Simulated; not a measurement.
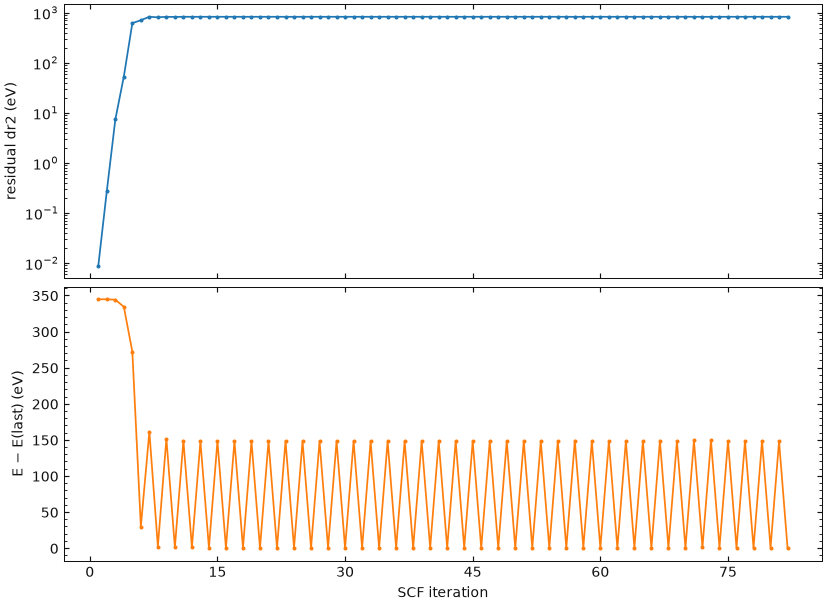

The plot shows the SCF iterations of a calculation: density residual dr2, Harris–Foulkes energy less its last value. The starting density is a sum of atomic densities corrected by a trained network.

NiS₂ (3 atoms in the cell), run with an electronic-structure code.

```
crystal:
  lattice:
    - [0.0, 2.8396653299, 2.8396653299]
    - [2.8396653299, 0.0, 2.8396653299]
    - [2.8396653299, 2.8396653299, 0.0]
  atoms:
    - { symbol: Ni, position: [0.0, 0.0, 0.0] }
    - { symbol: S, position: [0.25, 0.25, 0.25] }
    - { symbol: S, position: [0.75, 0.75, 0.75] }
kpoints:
  mp_grid: { grid: [4, 4, 4] }
hamiltonian:
  xc: hse06
scf:
  occupations: { method: fermi_dirac, width: 0.02 }
  n_extra_bands: 4
  mixing: { ndim: 1 }
  max_iter: 82
output:
  forces: true
  stress: true
  eigenvalues: true
```

Command:
```bash
dft run input.yaml --threads 4 --pin off --max-ram 3686MiB --backend cpu --events-out ev --progress --plain --runs-dir out
```

Was self-consistency reached?

Answer. Not converged after 82 iterations. The residual first climbs from 9 × 10⁻³. In the end the energy jumps back and forth between two values on alternate steps while the residual stays near 800, so the iteration is locked in a two-step cycle.

The run behind this (3 atoms in its input) lasted 6.2 s of wall time on 4 threads of Arm Neoverse N1, with a peak memory of 0.29 GiB. The host was shared, so the time is rough. The program was a development build.
